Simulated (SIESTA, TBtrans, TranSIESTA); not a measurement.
# Green-function transport: benzoquinonedithiolate between two C chains (relaxed at zero bias, lead layers held), part 3 of 5

How does benzoquinonedithiolate between two C chains (relaxed at zero bias, lead layers held) carry current as the voltage rises? The current runs along the third cell vector; the first and last atoms are layers of the leads.

SIESTA 5.4.2, TranSIESTA 5.4.2 and TBtrans 5.4.2; PBEsol, numerical atomic orbitals (DZP), PseudoDojo norm-conserving files converted to PSML; Green functions with half-infinite leads (the session's first sound run).

So far. Step 3 (One principal layer of the lead): SIESTA lists orbital radii in bohr. The longest on the lead's atoms, 5.41 bohr, is 2.86 Å, so two such orbitals overlap up to 5.73 Å; the nearest atoms of layers two apart are 8.96 Å apart. The projectors of the pseudopotentials let the Hamiltonian reach a little farther than the overlap. Step 4 (The junction at zero bias): The open region is not held to a fixed charge; it ends 0.070 electron under neutrality, which can shift levels.

**5. Transmission at zero bias**

This step: PBEsol, numerical atomic orbitals (DZP), PseudoDojo norm-conserving files converted to PSML; open system by non-equilibrium Green functions (TBtrans 5.4.2).

T(E) comes from the Green function of the saved Hamiltonian with both leads attached, energy by energy.

TBT.fdf

```
TS.Voltage 0 eV
%block TBT.k
  1 0 0 0.0
  0 1 0 0.0
  0 0 1 0.0
%endblock TBT.k
%block TBT.Contour.line
  from -2.0125 eV to 2.0125 eV
  delta 0.025 eV
  method mid-rule
%endblock TBT.Contour.line
TBT.T.Bulk true
TBT.DOS.Gf true
TBT.T.Eig 3
TBT.Elecs.Eta 0.0001 eV
TBT.DOS.A true
TBT.Current.Orb true
%include DEV.fdf
```

The run is started by

```bash
OMP_NUM_THREADS=1 mpirun -n 4 tbtrans TBT.fdf > main.tbt0.out
```

Log:

```text
[set-up: chosen lines alone; mixer, timer, moment and ruler lines and repeats of a warning are left out throughout]
                           *  WELCOME TO TBtrans  *
reinit: Reading from file TBT.fdf
reinit: System Label: DEV
tbt: Number of transport k-points = 1
tbt: Electronic temperature (reference)             =  300.0000 K
tbt: No applied bias
tbt:           >> Electrodes <<
tbt: >> Left
tbt:   Chemical shift                               =    0.000000 eV
tbt:   Electronic temperature                       =  300.000000 K
tbt:   Electrode self-energy imaginary Eta          =  0.1000E-03 eV
tbt: >> Right
tbt:   Chemical shift                               =    0.000000 eV
tbt:   Electronic temperature                       =  300.000000 K
tbt:   Electrode self-energy imaginary Eta          =  0.1000E-03 eV
ts:              >> TBtrans contour <<
 Left principal cell is perfect!
 Right principal cell is perfect!
Region (16): [A]-device
  [ 7 -- 22 ]
  [ 1 -- 6 ]
  [ 23 -- 28 ]
Region (3): [TRI] device region
tbt: [memory] sum of electrode and sparse: 2.197 MB
tbt: Estimated file size of DEV.TBT.nc: 16.729 MB
[...]
Currents (ensure entire Fermi function window):
Left -> Right, V [V] / I [A]:  0.00000     V /  0.00000     A
Left -> Right, V [V] / P [W]:  0.00000     V /  0.00000     W
```

Wall time 3.3 s (4 MPI ranks of Arm Neoverse V1, shared host); peak memory 0.18 GiB.

Numbers from this step:

```yaml
transmission_at_the_fermi_level: 0.03342
open_channels_of_the_lead: 2.000
conductance: 0.03754 G₀
thermopower: -63.95 μV/K
```

One spin. Table of transmission by energy, zero at the Fermi level:

```
energy (eV)  transmission
    -2.0000         0.504
    -1.7500          1.20
    -1.5750          1.24
    -1.5000          1.13
    -1.2500         0.400
    -1.0000         0.157
    -0.7500        0.0725
    -0.5000        0.0351
    -0.2500        0.0184
     0.0000        0.0334
     0.2500         0.537
     0.3250         0.998
     0.5000         0.399
     0.7500         0.158
     1.0000         0.111
     1.2500        0.0994
     1.5000         0.106
     1.7500         0.130
     2.0000         0.187
```

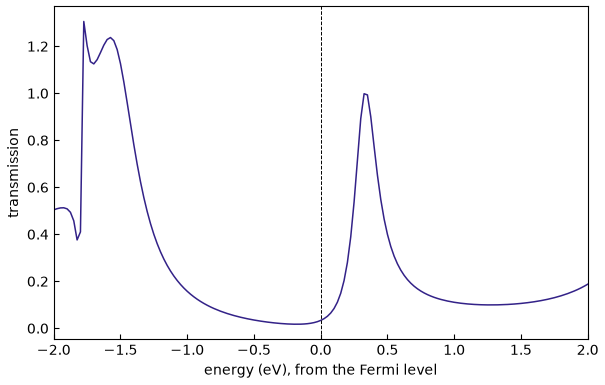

Transmission, plotted against energy.

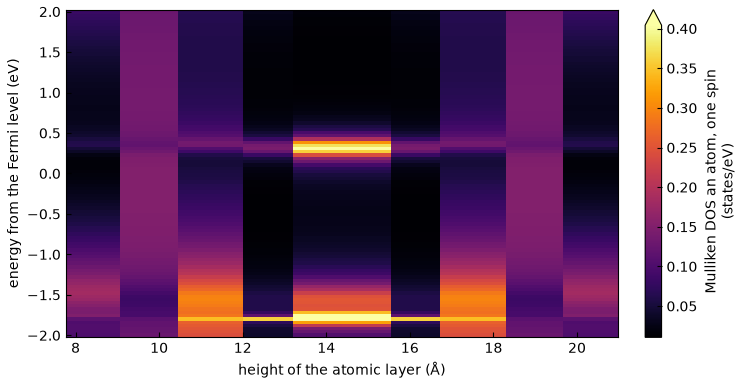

Mulliken DOS an atom, one spin over height of the atomic layer and energy from the Fermi level.

One spin. The open channels of the lead stays at 2.00 for energy from -2 to 2 eV.

The density of states, device has structure finer than the step of the table below, so its rows give means over 0.2 eV, whole bins alone (the curve runs from -2 to 2 eV). Peaks (eV: height): -1.80: 15.2, 0.33: 3.67.

One spin; device region. Density of states, device against energy, zero at the Fermi level; means over each step:

```
energy (eV)  density of states, device (states/eV)
       -1.8                                   6.26
       -1.6                                   2.82
       -1.4                                   2.29
       -1.2                                   1.52
       -1.0                                   1.15
       -0.8                                  0.954
       -0.6                                  0.830
       -0.4                                  0.759
       -0.2                                  0.747
        0.0                                  0.891
        0.2                                   2.05
        0.4                                   2.54
        0.6                                  0.945
        0.8                                  0.675
        1.0                                  0.610
        1.2                                  0.597
        1.4                                  0.609
        1.6                                  0.638
        1.8                                  0.687
```

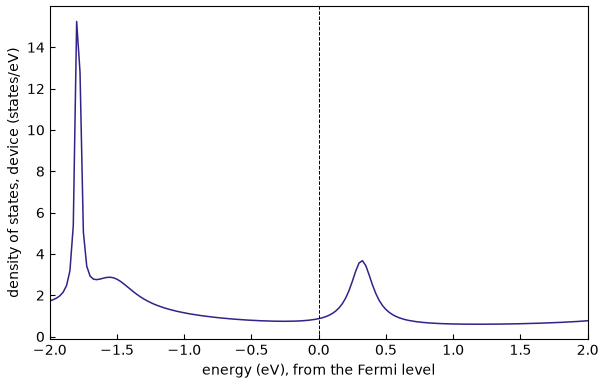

Density of states, device, plotted against energy.

Eigenchannel transmission against energy, zero at the Fermi level:

```
energy (eV)  channel 1  channel 2
     -2.000      0.358      0.146
     -1.800      0.320     0.0899
     -1.600      0.980      0.249
     -1.400      0.612      0.169
     -1.200      0.222      0.103
     -1.000     0.0991     0.0582
     -0.800     0.0540     0.0301
     -0.600     0.0337     0.0131
     -0.400     0.0231    0.00321
     -0.200     0.0171     2.3e-4
      0.000     0.0201     0.0133
      0.200      0.269     0.0109
      0.400      0.764    0.00926
      0.600      0.239    0.00812
      0.800      0.136    0.00731
      1.000      0.104    0.00674
      1.200     0.0937    0.00634
      1.400     0.0952    0.00607
      1.600      0.107    0.00589
      1.800      0.132    0.00580
      2.000      0.182    0.00579
```

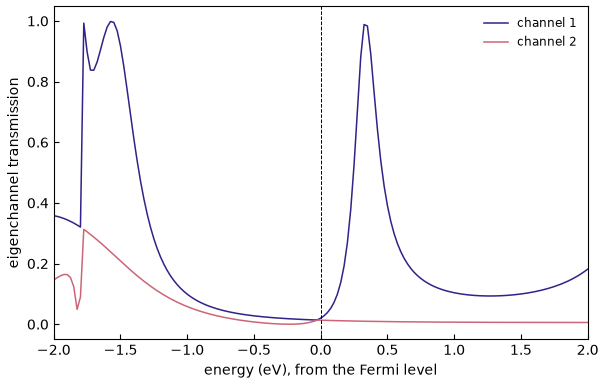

Eigenchannel transmission, plotted against energy.

The conductance is 0.0375 G0. That is a thermal mean; T at the Fermi level itself gives 0.0334 G0. The largest eigenchannels at the Fermi level pass 0.020 and 0.013. The thermopower is negative, since T(E) rises through the Fermi level. By hand: With G0 = 2e²/h = 77.48 µS, G = 0.0375 × 77.48 µS = 2.91 µS, a resistance of 344 kΩ. Mott's formula S = −(π²k²T/3e) d ln T/dE has the factor 7.33 µV/K × eV at 300 K; T(−0.05 eV) = 0.02412 and T(+0.05 eV) = 0.05096 give a slope of 7.48 per eV and S ≈ -54.8 µV/K, against -63.9 from the full integral. The shot noise follows from the channels: F = ΣT(1 − T)/ΣT = 0.0328 / 0.0334 = 0.98.

**6. Self-consistent junction under bias, bias 0.1 V**

This step: PBEsol, numerical atomic orbitals (DZP), PseudoDojo norm-conserving files converted to PSML; open system by non-equilibrium Green functions (TranSIESTA 5.4.2).

The lower lead's level is set to +0.05 eV and the upper one's to -0.05 eV. The run starts from the density of the voltage before, since a large jump in bias often fails to converge.

DEV.fdf

```
SystemLabel DEV
NumberOfAtoms 28
NumberOfSpecies 4
%block ChemicalSpeciesLabel
  1 6 C
  2 16 S
  3 1 H
  4 8 O
%endblock ChemicalSpeciesLabel
LatticeConstant 1.0 Ang
%block LatticeVectors
  11.576777 0.000000 0.000000
  0.000000 9.000000 0.000000
  0.000000 0.000000 28.736036
%endblock LatticeVectors
AtomicCoordinatesFormat Ang
%block AtomicCoordinatesAndAtomicSpecies
  5.788388 4.500000 0.640000 1
  5.788388 4.500000 1.920000 1
  5.788388 4.500000 3.200000 1
  5.788388 4.500000 4.480000 1
  5.788388 4.500000 5.760000 1
  5.788388 4.500000 7.040000 1
  5.734575 4.499999 8.413759 1
  5.692324 4.499998 9.711404 1
  4.827223 4.499996 11.182166 2
  7.822056 4.499995 12.815338 3
  5.619416 4.499996 12.852201 1
  6.879861 4.499996 13.409539 1
  3.290854 4.499996 13.409438 4
  4.453822 4.499996 13.836277 1
  7.122952 4.499996 14.899761 1
  8.285916 4.499997 15.326602 4
  4.696909 4.499996 15.326494 1
  5.957357 4.499997 15.883843 1
  3.754712 4.499996 15.920701 3
  6.749539 4.499999 17.553878 2
  5.884462 4.499999 19.024596 1
  5.842196 4.500000 20.322343 1
  5.788388 4.500000 21.696036 1
  5.788388 4.500000 22.976036 1
  5.788388 4.500000 24.256036 1
  5.788388 4.500000 25.536036 1
  5.788388 4.500000 26.816036 1
  5.788388 4.500000 28.096036 1
%endblock AtomicCoordinatesAndAtomicSpecies
XC.Functional GGA
XC.Authors PBEsol
PAO.BasisSize DZP
PAO.EnergyShift 0.01 Ry
PAO.SplitNorm 0.15
Mesh.Cutoff 300 Ry
ElectronicTemperature 300 K
Spin non-polarized
MaxSCFIterations 120
SCF.MustConverge true
SCF.DM.Tolerance 0.002
SCF.H.Tolerance 0.03 eV
TS.SCF.DM.Tolerance 0.0001
TS.SCF.H.Tolerance 3.675e-04 Ry
SCF.Mixer.Method Pulay
SCF.Mixer.Weight 0.1
SCF.Mixer.History 4
WriteMullikenPop 1
%block kgrid.MonkhorstPack
  1 0 0 0.0
  0 1 0 0.0
  0 0 6 0.0
%endblock kgrid.MonkhorstPack
%block TS.Elecs
  Left
  Right
%endblock TS.Elecs
%block TS.Elec.Left
  HS ELEC.TSHS
  DM-init bulk
  chemical-potential Left
  semi-inf-direction -A3
  electrode-position 1
  bulk true
  Eta 0.0001 eV
  Out-of-core true
  tbt.Out-of-core false
%endblock TS.Elec.Left
%block TS.Elec.Right
  HS ELEC.TSHS
  DM-init bulk
  chemical-potential Right
  semi-inf-direction +A3
  electrode-position end -1
  bulk true
  Eta 0.0001 eV
  Out-of-core true
  tbt.Out-of-core false
%endblock TS.Elec.Right
%block TS.ChemPots
  Left
  Right
%endblock TS.ChemPots
%block TS.ChemPot.Left
  mu V/2
  contour.eq
    begin
      C-Left
      T-Left
    end
%endblock TS.ChemPot.Left
%block TS.Contour.C-Left
  part circle
  from -40.0 eV + V/2 to -10 kT + V/2
  points 25
  method g-legendre
%endblock TS.Contour.C-Left
%block TS.Contour.T-Left
  part tail
  from prev to inf
  points 10
  method g-fermi
%endblock TS.Contour.T-Left
%block TS.ChemPot.Right
  mu -V/2
  contour.eq
    begin
      C-Right
      T-Right
    end
%endblock TS.ChemPot.Right
%block TS.Contour.C-Right
  part circle
  from -40.0 eV - V/2 to -10 kT - V/2
  points 25
  method g-legendre
%endblock TS.Contour.C-Right
%block TS.Contour.T-Right
  part tail
  from prev to inf
  points 10
  method g-fermi
%endblock TS.Contour.T-Right
TS.Elecs.Neglect.Principal true
TS.Contours.Eq.Pole 2.5 eV
%block TS.Contours.nEq
  neq
%endblock TS.Contours.nEq
%block TS.Contour.nEq.neq
  part line
  from -|V|/2 - 5 kT to |V|/2 + 5 kT
  delta 0.02 eV
  method mid-rule
%endblock TS.Contour.nEq.neq
SaveElectrostaticPotential true
DM.UseSaveDM true
SolutionMethod transiesta
TS.Voltage 0.1 eV
TS.SCF.dQ.Converge false
TS.Contours.nEq.Eta 0.005 eV
```

The run is started by

```bash
OMP_NUM_THREADS=1 mpirun -n 4 siesta DEV.fdf > main.scf0.1.out
```

Log:

```text
[set-up: chosen lines alone; mixer, timer, moment and ruler lines and repeats of a warning are left out throughout]
                           *  WELCOME TO SIESTA  *
reinit: Reading from file DEV.fdf
reinit: System Label: DEV
# WARNING: This information might be incomplete!
siesta: System type = chain
initatomlists: Number of atoms, orbitals, and projectors:     28   348   248
redata: Spin configuration                          = none
redata: Mesh Cutoff                                 =   300.0000 Ry
redata: Max. number of SCF Iter                     =      120
Total number of electrons:   114.000000
siesta: k-grid: Number of k-points = 4
ts: Voltage                                         =    0.1000 Volts
ts: Electronic temperature                          =  300.000000 K
ts: Solution method                                 =    BTD
ts:           >> Electrodes <<
ts: >> Left
ts:   Semi-infinite direction for electrode         = negative wrt. E3
ts:   Chemical shift                                =    0.050000 eV
ts:   Electronic temperature                        =  300.000000 K
ts:   Bulk H, S in electrode region                 =    T
ts: >> Right
ts:   Semi-infinite direction for electrode         = positive wrt. E3
ts:   Chemical shift                                =   -0.050000 eV
ts:   Electronic temperature                        =  300.000000 K
ts:   Bulk H, S in electrode region                 =    T
ts:            >> Residual contour <<
ts:    Number of poles                              =   16
ts:    Number of poles                              =   16
ts:          >> Equilibrium contour <<
ts:         >> non-Equilibrium contour <<
 Left principal cell is perfect!
 Right principal cell is perfect!
Attempting to read DM, EDM from TSDE file... Succeeded...
                     *  WELCOME TO TRANSIESTA  *
InitMesh: MESH = 128 x 96 x 300 = 3686400
InitMesh: Mesh cutoff (required, used) =   300.000   301.225 Ry
[...]
transiesta: Charge distribution, target =    114.00000
Total charge                  [Q]  :    113.93042
Device                        [D]  :     64.40612
Left                          [E1] :    22.36291
Left                 / device [C1] :     1.58065
Right                         [E2] :    22.36291
Right                / device [C2] :     1.58075
Other                         [O]  :      1.63709
Excess charge                [dQ]  : -6.95764E-02
ts-q:         D        E1        C1        E2        C2         dQ
ts-q:    64.409    22.363     1.595    22.363     1.562 -0.701E-01
[...]
iscf     Eharris(eV)        E_KS(eV)     FreeEng(eV)     dDmax    Ef(eV) dHmax(eV)
ts-scf:    1    -6305.943663    -6306.104758    -6306.104758  0.041305 -4.856741  0.850627
ts-q:    64.411    22.363     1.541    22.363     1.607 -0.781E-01
ts-scf:    2    -6305.343753    -6305.902043    -6305.902043  0.142079 -4.856741  1.764855
ts-q:    64.416    22.363     1.584    22.363     1.582 -0.547E-01
ts-scf:    3    -6306.851134    -6306.464802    -6306.464802  0.099030 -4.856741  0.145157
ts-q:    64.405    22.363     1.582    22.363     1.579 -0.707E-01
ts-scf:    4    -6305.922920    -6306.195379    -6306.195379  0.007346 -4.856741  0.046031
ts-q:    64.405    22.363     1.581    22.363     1.580 -0.718E-01
ts-scf:    5    -6306.153247    -6306.174387    -6306.174387  0.002043 -4.856741  0.019285
ts-q:    64.406    22.363     1.581    22.363     1.580 -0.693E-01
ts-scf:    6    -6306.259805    -6306.216911    -6306.216911  0.001330 -4.856741  0.005857
ts-q:    64.406    22.363     1.581    22.363     1.580 -0.693E-01
ts-scf:    7    -6306.216031    -6306.216479    -6306.216479  0.000189 -4.856741  0.001367
ts-q:    64.406    22.363     1.581    22.363     1.580 -0.693E-01
ts-scf:    8    -6306.218908    -6306.217689    -6306.217689  0.000099 -4.856741  0.000836
SCF Convergence by DM+H criterion
max |DM_out - DM_in|         :     0.0000987039
max |H_out - H_in|      (eV) :     0.0008362369
     Q(TS) - Q(dev)          :    -0.0692629743
SCF cycle converged after 8 iterations
[...]
siesta: E_KS(eV) =            -5083.5421
[...]
Max    2.419474    constrained
[...]
Max    0.765335    constrained
[...]
transiesta: Charge distribution, target =    114.00000
Total charge                  [Q]  :    113.93074
Device                        [D]  :     64.40640
Left                          [E1] :    22.36291
Left                 / device [C1] :     1.58129
Right                         [E2] :    22.36291
Right                / device [C2] :     1.58014
Other                         [O]  :      1.63709
Excess charge                [dQ]  : -6.92630E-02
[...]
siesta: Final energy (eV):
siesta:  Band Struct. =   -1502.103805
siesta:       Kinetic =    3218.768582
siesta:       Hartree =    8009.768249
siesta:         Edftu =       0.000000
siesta:       Eso     =       0.000000
siesta:    Ext. field =       0.000000
siesta:         Exch. =   -1501.500589
siesta:         Corr. =    -149.149372
siesta:     Bulk bias =       0.000000
siesta:   Exch.-corr. =   -1650.649961
siesta:  Ion-electron =  -18946.759285
siesta:       Ion-ion =    4285.330348
siesta:       Ekinion =       0.000000
siesta: D3 dispersion =       0.000000
siesta:         Total =   -5083.542067
ts:         E-dN  =       0.013723
ts:     Band Stru =    -905.038040
ts:       Kinetic =    1931.323662
ts:      Ion-elec =  -18881.989987
ts:         Total =   -6306.217689
siesta:         Fermi =      -4.856741
siesta: Atomic forces (eV/Ang):
siesta:      1    0.000056    0.000000   -0.082959
siesta:      2    0.000249    0.000000    0.007500
siesta:      3    0.000794    0.000000    0.006127
siesta:      4    0.002318    0.000000   -0.022944
siesta:      5    0.067580    0.000001    0.760751
siesta:      6    0.589524    0.000009    2.419474
siesta:      7   -0.718186   -0.000012    0.727928
siesta:      8    0.000981   -0.000000    0.323911
siesta:      9   -0.002280    0.000001   -0.170433
siesta:     10   -0.002482    0.000002    0.023773
siesta:     11   -0.012034    0.000003    0.057342
siesta:     12    0.011182   -0.000006    0.056577
siesta:     13    0.000769    0.000002    0.020195
siesta:     14    0.006743   -0.000001   -0.073907
siesta:     15   -0.016692    0.000012   -0.034952
siesta:     16    0.019703   -0.000002    0.040663
siesta:     17    0.019973    0.000003    0.022257
siesta:     18   -0.051042   -0.000004   -0.109360
siesta:     19    0.000731    0.000000   -0.021981
siesta:     20    0.023810   -0.000001    0.182775
siesta:     21    0.005194    0.000001   -0.307895
siesta:     22    0.717271   -0.000002   -0.765335
siesta:     23   -0.593653    0.000000   -2.223996
siesta:     24   -0.067157    0.000000   -0.762849
siesta:     25   -0.002242    0.000000    0.023244
siesta:     26   -0.000794    0.000000   -0.001325
siesta:     27   -0.000249    0.000000   -0.017908
siesta:     28   -0.000056    0.000000   -0.107020
siesta: ----------------------------------------
siesta:    Tot    0.000010    0.000005   -0.030349
[...]
WARNING: BASIS_ENTHALPY and BASIS_HARRIS_ENTHALPY files are deprecated. They will be removed in future releases.
[...]
Mulliken Atomic Populations:
Atom #   charge [q] valence [e]  Species
     1    -0.000000    4.000000  C
     2    -0.000000    4.000000  C
     3     0.000007    3.999993  C
     4    -0.000458    4.000458  C
     5    -0.025030    4.025030  C
     6     0.053382    3.946618  C
     7    -0.049003    4.049003  C
     8    -0.072284    4.072284  C
     9     0.185023    5.814977  S
    10    -0.202306    1.202306  H
    11     0.052773    3.947227  C
    12     0.207598    3.792402  C
    13     0.021058    5.978942  O
    14    -0.139399    4.139399  C
    15    -0.140766    4.140766  C
    16     0.019902    5.980098  O
    17     0.209353    3.790647  C
    18     0.054107    3.945893  C
    19    -0.202131    1.202131  H
    20     0.186437    5.813563  S
    21    -0.069004    4.069004  C
    22    -0.048469    4.048469  C
    23     0.053623    3.946377  C
    24    -0.024733    4.024733  C
    25    -0.000423    4.000423  C
    26     0.000007    3.999993  C
    27     0.000000    4.000000  C
    28     0.000000    4.000000  C
--------------------
 Total     0.069263
[...]
dhscf: Vacuum level (max, mean) =    0.237528   -0.174650 eV
[...]
Job completed
Job completed
```

Elapsed: 14 s, on 4 MPI ranks; peak memory 1.1 GiB.

Numbers from this step:

* excess charge of the open region: -0.0693 e

Electrostatic, mean over the points within 1.5 Å of the atoms' projections. Potential energy less that at 0 V, bias 0.1 V against z:

```
z (Å)  potential energy less that at 0 V, bias 0.1 V (eV)
    0                                              0.0500
    2                                              0.0470
    4                                              0.0445
    6                                              0.0433
    8                                              0.0412
   10                                              0.0350
   12                                              0.0242
   14                                             0.00803
   16                                             -0.0123
   18                                             -0.0268
   20                                             -0.0369
   22                                             -0.0432
   24                                             -0.0436
   26                                             -0.0462
   28                                             -0.0492
```

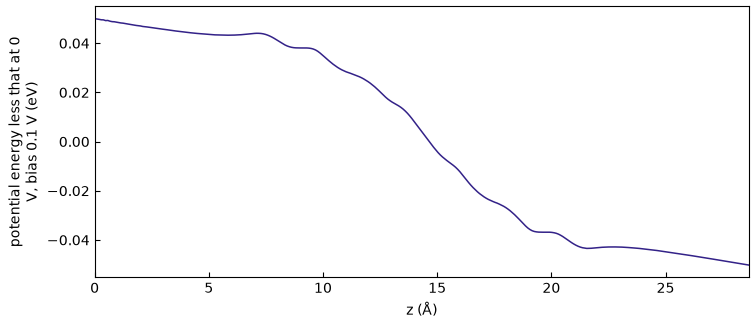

Potential energy less that at 0 V, bias 0.1 V against z.

The open region is not held to a fixed charge; it ends 0.069 electron under neutrality, which can shift levels.

(Part 3 of 5 ends here.)

[Logs are printed without paths, hosts, clocks, repeated set-up lines and the standing remarks that a program may print on its own settings, such as how far it seeks lower states.]

[Hosts, paths, dates, database ids (printed as entryN), source tags and the programs' standing remarks are cut or masked in the printed files.]

[The hand estimate by Mott's formula is printed only where it lies within 25 % of the full integral.]
